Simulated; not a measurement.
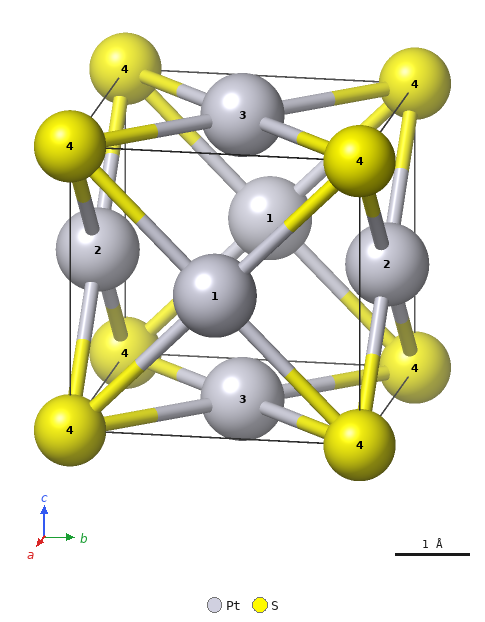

*The structure (ball-and-stick view of the cell of the calculation, seen slightly off an axis; atoms are numbered from 1 in the order of the input).*

Single-point calculation, with input and output: Pt₃S

System: Pt₃S (4 atoms in the cell).
Method: DFT PBE, scalar-relativistic, plane waves, PAW, spin-polarised.

The structure was made by swapping elements on the sites of another compound; it need not be a known phase. It belongs to a series of runs on one base structure; here: Cu3Au (L1_2) type (Pm-3m, No. 221). Figures and captions count atoms from 1; the log counts them from 0 in places.

The input:
```yaml
crystal:
  lattice:
    - [4.0240645893, 0.0, 0.0]
    - [0.0, 4.0240645893, 0.0]
    - [0.0, 0.0, 4.0240645893]
  atoms:
    - { symbol: Pt, position: [0.0, 0.5, 0.5], spin: 1.0 }
    - { symbol: Pt, position: [0.5, 0.0, 0.5], spin: 1.0 }
    - { symbol: Pt, position: [0.5, 0.5, 0.0], spin: 1.0 }
    - { symbol: S, position: [0.0, 0.0, 0.0] }
basis:
  ecutwfc: 420
kpoints:
  mp_grid: { grid: [4, 4, 4] }
hamiltonian:
  xc: pbe
scf:
  occupations: { method: gaussian, width: 0.1 }
  lower_state_search: "off"
output:
  forces: true
  stress: true
  eigenvalues: true
  populations: true
magnetization:
  spin_polarized: true
```

Hardware: 1 thread of Intel Xeon (Granite Rapids), 128 GiB of memory available, shared host.

Run as:
```bash
dft run input.yaml --threads 1 --pin off --max-ram 2560MiB --backend cpu --events-out ev --progress --plain --runs-dir out
```

What the program printed:
```
Engine: dft, x86_64-unknown-linux-gnu
Pseudopotentials: kind: paw
Pseudopotential: Pt, paw, valence charge 18, recommended cutoff 420 eV (normal), Pt.paw
Pseudopotential: S, paw, valence charge 6, recommended cutoff 420 eV (normal), S.paw
Functional definition: PBE
  parameter kappa = 0.804
  parameter beta = 0.06672455060314922
  exchange = pbe_x(kappa = kappa, mu = beta*pi^2/3)
  correlation = pbe_c(beta = beta)
Crystal: 4 atoms, lattice volume = 65.162 Å³
Basis set: ecut = 420 eV, 1309 PW (Γ), exchange–correlation on 54×54×54 points (8 copies of the dense FFT grid, shifted against one another)
Bands: 38, of which v1, the nominal top of the filled ones, is band 30 counted from 1 (29 counted from 0)
Symmetry: 48 space group operations
Space group: Pm-3m (ITA 221), of the structure as read, at distance tolerance 4.0e-5 Å
Magnetic group: BNS 221.92 (UNI 1594), of the structure as read, at distance tolerance 4.0e-5 Å
k-points: 10 of 64
Non-local potential: Pt, projectors of the file, l = 0: 3, l = 1: 2, l = 2: 2, l = 3: 1
Non-local potential: S, projectors of the file, l = 0: 2, l = 1: 2, l = 2: 2
PAW form: soft (Blöchl's): semilocal exchange-correlation on the pseudo side does not see the compensation charge
PAW one-centre angular grid: Pt, 590 points (default); XC on 64 Gauss nodes
PAW one-centre angular grid: S, 110 points (default); XC on 64 Gauss nodes
Initial density: superposition of atomic densities (chi_scale 0.1, normalization cell)
Starting moments: Σ|m| = 3 μB on 3 of 4 sites
Initial wavefunctions: pseudopotential atomic-orbital guess
Functional: x = pbe(κ = 0.804, μ = 0.2195149727645171), c = pbe(β = 0.06672455060314922)
SCF iter   1: F=—  HF=-38469.736793 eV  |F-HF|=—  |Δ(HF+E_count)|=         —  Δρ=5.93e-2 (↑5.93e-2 ↓2.81e-2)  dr2=3.06e0  dr2_m=6.37e-1  M=1.457 μB ∫|m|=1.467 μB  β_m=0.30  ethr=3.10e-3  ⟨swp⟩=6.0  Hψ=2792  notcnv=0
preconditioner: auto → Kerker (q_TF=auto, 2.691 Å⁻¹)  [metal: Δε(μ)=0.048 eV  Ē_g=8.409 eV  σ=0.100 eV  W_gap=0.25  n_scr=18 (ndim 8)  ℏωp=27.6 eV  f_vac=0.000  D(μ)=5.59/eV (n_scr^D=80)]
spin=Collinear: Kerker preconditioning applied to the charge; magnetization (m = ρ↑ − ρ↓) channel mixes plain (no charge-response kernel on spin).
SCF iter   2: F=—  HF=-38469.320037 eV  |F-HF|=—  |Δ(HF+E_count)|=   4.17e-1  Δρ=3.95e-2 (↑3.95e-2 ↓2.22e-2)  dr2=1.03e0  dr2_m=3.72e-1  M=1.267 μB ∫|m|=1.294 μB  β_m=0.30  ethr=3.10e-3  ⟨swp⟩=2.0  Hψ=1033  notcnv=0  defer=27
SCF iter   3: F=—  HF=-38469.103627 eV  |F-HF|=—  |Δ(HF+E_count)|=   2.16e-1  Δρ=2.07e-2 (↑1.84e-2 ↓2.07e-2)  dr2=1.22e-1  dr2_m=2.00e-1  M=1.221 μB ∫|m|=1.255 μB  β_m=0.30  ethr=1.72e-3  ⟨swp⟩=2.0  Hψ=1127  notcnv=0  defer=38
SCF iter   4: F=—  HF=-38469.115277 eV  |F-HF|=—  |Δ(HF+E_count)|=   1.16e-2  Δρ=1.49e-2 (↑1.31e-2 ↓1.49e-2)  dr2=6.60e-3  dr2_m=1.15e-1  M=1.157 μB ∫|m|=1.191 μB  β_m=0.30  ethr=2.04e-4  ⟨swp⟩=2.0  Hψ=1368  notcnv=0  defer=36
SCF iter   5: F=—  HF=-38469.130140 eV  |F-HF|=—  |Δ(HF+E_count)|=   1.49e-2  Δρ=1.11e-2 (↑1.06e-2 ↓1.11e-2)  dr2=2.58e-3  dr2_m=6.93e-2  M=1.092 μB ∫|m|=1.128 μB  β_m=0.30  ethr=1.10e-5  ⟨swp⟩=1.8  Hψ=930  notcnv=0  defer=36
SCF iter   6: F=—  HF=-38469.138790 eV  |F-HF|=—  |Δ(HF+E_count)|=   8.65e-3  Δρ=8.59e-3 (↑8.59e-3 ↓8.41e-3)  dr2=2.71e-4  dr2_m=4.30e-2  M=1.034 μB ∫|m|=1.070 μB  β_m=0.30  ethr=4.30e-6  ⟨swp⟩=2.1  Hψ=1063  notcnv=0  defer=36
SCF iter   7: F=—  HF=-38469.144780 eV  |F-HF|=—  |Δ(HF+E_count)|=   5.99e-3  Δρ=6.86e-3 (↑6.86e-3 ↓6.77e-3)  dr2=1.53e-4  dr2_m=2.77e-2  M=0.980 μB ∫|m|=1.017 μB  β_m=0.30  ethr=4.52e-7  ⟨swp⟩=2.0  Hψ=1034  notcnv=0  defer=36
Mixer restart at iter 7: flushing history
spin-set hold released at iteration 7 (site moments contracting): the magnetisation degrees of freedom join the quasi-Newton model from the next iteration; the mixer history was flushed
SCF iter   8: F=—  HF=-38469.148765 eV  |F-HF|=—  |Δ(HF+E_count)|=   3.99e-3  Δρ=5.57e-3 (↑5.57e-3 ↓5.56e-3)  dr2=1.65e-4  dr2_m=1.85e-2  M=0.930 μB ∫|m|=0.967 μB  β_m=0.51  ethr=2.54e-7  ⟨swp⟩=2.0  Hψ=1020  notcnv=0  defer=36
SCF iter   9: F=—  HF=-38469.157680 eV  |F-HF|=—  |Δ(HF+E_count)|=   8.91e-3  Δρ=2.22e-3 (↑2.15e-3 ↓2.22e-3)  dr2=1.11e-4  dr2_m=2.83e-3  M=0.712 μB ∫|m|=0.746 μB  β_m=0.82  ethr=2.54e-7  ⟨swp⟩=2.2  Hψ=1337  notcnv=0  defer=36
SCF iter  10: F=—  HF=-38469.161463 eV  |F-HF|=—  |Δ(HF+E_count)|=   3.78e-3  Δρ=9.12e-4 (↑9.07e-4 ↓9.12e-4)  dr2=5.42e-6  dr2_m=4.91e-4  M=0.460 μB ∫|m|=0.482 μB  β_m=0.91  ethr=1.85e-7  ⟨swp⟩=2.9  Hψ=1419  notcnv=0  defer=36
SCF iter  11: F=—  HF=-38469.163104 eV  |F-HF|=—  |Δ(HF+E_count)|=   1.64e-3  Δρ=4.41e-4 (↑4.02e-4 ↓4.41e-4)  dr2=1.48e-5  dr2_m=9.86e-5  M=0.216 μB ∫|m|=0.225 μB  β_m=0.96  ethr=9.03e-9  ⟨swp⟩=3.5  Hψ=1925  notcnv=0  defer=36
SCF iter  12: F=—  HF=-38469.163527 eV  |F-HF|=—  |Δ(HF+E_count)|=   4.22e-4  Δρ=1.21e-4 (↑9.66e-5 ↓1.21e-4)  dr2=3.46e-5  dr2_m=3.19e-6  M=0.031 μB ∫|m|=0.032 μB  β_m=0.96  ethr=9.03e-9  ⟨swp⟩=3.2  Hψ=1777  notcnv=0  defer=36
SCF iter  13: F=—  HF=-38469.163532 eV  |F-HF|=—  |Δ(HF+E_count)|=   5.42e-6  Δρ=4.21e-5 (↑4.21e-5 ↓3.99e-5)  dr2=4.41e-6  dr2_m=1.04e-7  M=0.004 μB ∫|m|=0.004 μB  β_m=0.95  ethr=9.03e-9  ⟨swp⟩=2.0  Hψ=1305  notcnv=0  defer=36
SCF iter  14: F=—  HF=-38469.163531 eV  |F-HF|=—  |Δ(HF+E_count)|=   5.57e-7  Δρ=9.19e-6 (↑8.60e-6 ↓9.19e-6)  dr2=1.91e-7  dr2_m=8.32e-9  M=0.001 μB ∫|m|=0.001 μB  β_m=0.97  ethr=7.35e-9  ⟨swp⟩=2.0  Hψ=993  notcnv=0  defer=36
iter 15 did not close the SCF: its close was put off for a magnetic moment that had not settled (scf_convergence_deferred on its scf_iter line)
SCF iter  15: F=-38469.163531 eV  HF=-38469.163531 eV  |F-HF|=3.12e-9  |Δ(HF+E_count)|=   1.24e-8  Δρ=2.79e-6 (↑2.39e-6 ↓2.79e-6)  dr2=1.35e-8  dr2_m=3.99e-10  M=0.000 μB ∫|m|=0.000 μB  β_m=0.99  ethr=1.67e-10  ⟨swp⟩=8.1  Hψ=2571  notcnv=0
SCF iter  16: F=-38469.163531 eV  HF=-38469.163531 eV  |F-HF|=1.24e-10  |Δ(HF+E_count)|=  7.28e-12  Δρ=5.66e-7 (↑5.17e-7 ↓5.66e-7)  dr2=7.00e-10  dr2_m=5.81e-11  M=0.000 μB ∫|m|=0.000 μB  ethr=2.25e-11  ⟨swp⟩=1.7  Hψ=1866  notcnv=0
WARN: the starting moments were not kept: the SCF closed with an absolute magnetisation of 1.5e-4 μB, where they sum to 3 μB in size (3 sites). That is at most 0.1 of that sum. Measured as dr2_m measures the in/out step, that magnetisation stands 3.0e-9 eV from none, at or under the dr2_threshold of 1.0e-7 eV: it is no larger than a step whose dr2_m would equal this threshold. The system may hold no moment; this SCF shows only that its start led to no more than that. To try another start: raise the starting moments (crystal.atoms[].spin, magnetization.per_species, magnetization.initial_magnetization, or on a non-collinear deck that types none of these the spinor_matrix: blocks that start its atoms; where the total moment is fixed, keep their sum and leave initial_magnetization as it is; typed ones take the place of any that the run laid by itself, positive ones on a crystal's lanthanoids without a Hubbard term where scf.initial_density.shell_occupations: [] is typed) or, if the notice of its spin-set hold's release reads "site moments contracting" or "site moments show no strong build", lengthen the hold (scf.mixing.spin_hold: { on: { confirm: 4 } }). Each may lead to a state that holds a moment. A second SCF, from the converged charge density, with the starting moments and any scf.initial_density.shell_occupations laid on it anew, would have followed, and was not run: the deck does not ask for one (magnetization.retry_lost_moments is false, the default). To let it run, set magnetization.retry_lost_moments: true and run the deck again, where that key's refused combinations let it; where memory then withholds it, that run's warning says so.
SCF 1 converged in 16 iterations: F = -38469.163531 eV  dr2 = 7.00e-10
  greatest PAW one-centre occupation: 1.000 electrons in one spin orbital (limit 2), on the Pt atom at site 2 (counted from 0), in its partial waves of l = 0
```

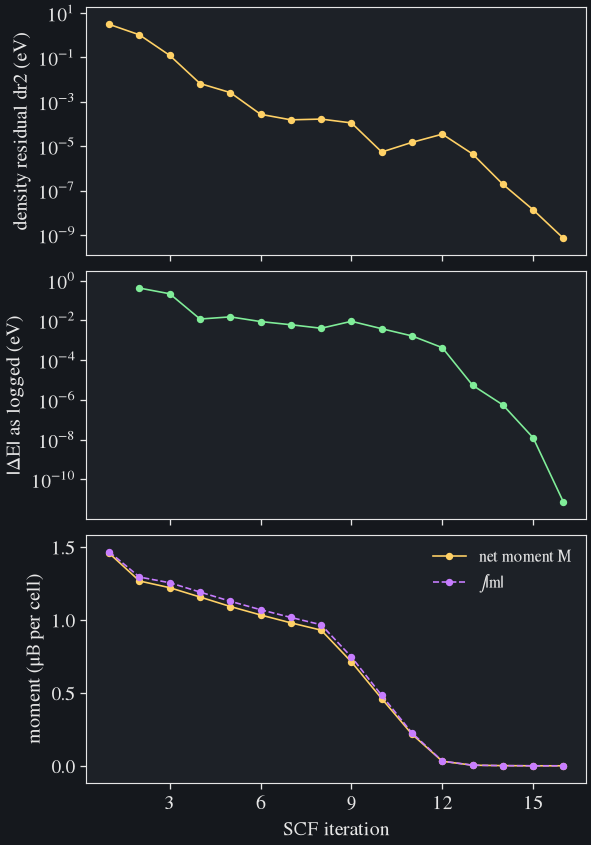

*Convergence of the self-consistent field: density residual dr2, size of the energy change and magnetic moment against the SCF iteration.*

The residual falls unevenly and jumps up by a factor of two or more 2 times on the way down. The net moment goes from 1.5 to 0.0 μB per cell, and ∫|m| falls to zero.

```
SCF converged after 16 iterations
Magnetization: 0.0001 μB (30.0001 up, 29.9999 down)
Absolute magnetization: 0.0002 μB (∫|ρ↑−ρ↓|, with the PAW one-centre terms)
Spin contamination: 0.0000 ħ² per cell (⟨S²⟩ above its minimum at these occupations)
Per-site moments (μB) at R_I (Å): [(4.027000010653117e-5, 1.1737453855985096), (4.027000010647874e-5, 1.1737453855985096), (4.027000010643313e-5, 1.1737453855985096), (2.708621510432324e-5, 1.1737453855985096)]
Free energy (F): -38469.163531 eV
Harris-Foulkes:  -38469.163531 eV  (|F-HF|=1.24e-10)
Internal energy: -38469.122107 eV  (E = F + TS)
E sigma→0 (E₀):  -38469.142819 eV
Entropy (-TS):   -0.041425 eV (-10.356 meV/atom)
Fermi energy:    18.154836 eV
--- Per-component energies (eV) ---
  E_band       = -573.513254
  E_kinetic    = 2012.868353
  E_local      = -5551.980262  (includes V_loc(G=0)·N_el)
  E_nonlocal   = 632.212141
  E_hartree    = 2097.552914
  E_xc         = -878.427782
  E_vxc        = -990.628258  (∫ρ·V_xc dr)
  E_paw        = -28962.774487  (= ΣΔE_a)
  E_vpaw       = -871.092208  (= ΣTr[D̂ρ^β])
  E_aug_tail   = 0.000677  (compensation charges beyond the density's cutoff)
  E_ewald      = -7818.573661
  E_smearing   = -0.041425  (= −TS)
  E_closure    = 0.000000  (closes the sum)
  Σ components = -38469.163531   (vs F -38469.163531, Δ=0.00e0)
--- Forces (eV/Å), atoms counted from 1 ---
  atom   1  Pt     0.00000000    -0.00000000     0.00000000
  atom   2  Pt    -0.00000000    -0.00000000     0.00000000
  atom   3  Pt     0.00000000     0.00000000    -0.00000000
  atom   4  S     -0.00000000     0.00000000     0.00000000
  max |Σ_I F_I| component: 7.63e-29 eV/Å
--- Stress (GPa, compression-positive) ---
       -6.452771       0.000000       0.000000
        0.000000      -6.452771       0.000000
       -0.000000       0.000000      -6.452771
  P = ⅓ Tr σ = -6.4528 GPa (-64.528 kbar)
--- Band table (eV; the first three rows and the last of 20) ---
  k-point 0 ↑: bands = ["-79.8409", "-79.8182", "-79.8182", "-34.1891", "-34.1891", "-34.1891", "-34.0417", "-34.0417", "-34.0417", "-33.9496", "-33.9496", "-33.9496", "3.6064", "11.0911", "13.1290", "13.1290", "13.1290", "13.1324", "13.1324", "14.3854", "14.3854", "14.3854", "15.4298", "16.1069", "16.1069", "16.1069", "17.4122", "17.4122", "18.2645", "18.7306", "18.7306", "18.7306", "23.9276", "23.9276", "23.9276", "24.4792", "24.4792", "29.8082"]
  k-point 1 ↑: bands = ["-79.8380", "-79.8211", "-79.8182", "-34.1703", "-34.1703", "-34.1557", "-34.0475", "-34.0475", "-34.0428", "-33.9861", "-33.9628", "-33.9628", "3.8827", "10.9747", "12.2835", "12.8941", "12.8941", "13.3147", "13.7175", "14.4186", "14.4524", "14.4524", "15.8163", "16.6839", "16.9419", "16.9419", "17.2716", "17.3821", "17.7198", "17.8689", "17.8689", "18.7320", "20.9965", "24.2283", "24.2283", "24.5387", "26.9401", "27.4897"]
  k-point 2 ↑: bands = ["-79.8333", "-79.8258", "-79.8182", "-34.1456", "-34.1456", "-34.0789", "-34.0659", "-34.0591", "-34.0591", "-34.0438", "-33.9763", "-33.9763", "4.2089", "10.1111", "12.6346", "12.6346", "12.8736", "13.5503", "14.6794", "15.1246", "15.1246", "15.2249", "15.4783", "16.0181", "16.0873", "16.0873", "16.5310", "16.5672", "17.5509", "18.5187", "18.5187", "18.7334", "20.9768", "23.4838", "23.4838", "25.0205", "25.0862", "28.8825"]
  k-point 9 ↓: bands = ["-79.8257", "-79.8257", "-79.8257", "-34.2665", "-34.1620", "-34.1620", "-34.1620", "-33.9634", "-33.9634", "-33.9589", "-33.9589", "-33.9589", "4.3552", "12.4322", "12.4322", "12.4322", "13.2325", "13.2325", "13.2325", "14.8766", "14.8766", "14.8766", "15.5860", "16.0409", "16.0409", "16.0409", "16.6869", "16.6869", "18.1010", "18.3189", "18.3189", "18.3189", "22.0793", "22.0793", "22.0793", "25.7254", "25.7254", "25.7254"]
--- Löwdin populations: 4 sites ---
  site symbol       q [e]    m [muB]
     0     Pt     17.8171     0.0000
     1     Pt     17.8171     0.0000
     2     Pt     17.8171     0.0000
     3      S      6.0871     0.0000
  spilling = 0.007692 (of n_electrons = 60.000000)
```

Results in brief:

```tsv
quantity	value
outcome	converged
space group (tolerance 0.01 Å)	Pm-3m (221)
electrons treated	60
free energy	−38469.1635 eV
Fermi energy	18.155 eV
gap on the k-point mesh	none (metallic)
net moment of the cell	0.00 μB
integrated absolute moment	0.00 μB
pressure	−6.45 GPa
largest force (length of the vector)	under 0.001 eV/Å
wall time	2.5 s
peak memory	0.35 GiB
```

Notes:

The program warns: some starting moments were not kept. Spin–orbit coupling is left out, which matters for Pt. The cell is under a tension of 6.5 GPa at this level, so it is not at its equilibrium volume.
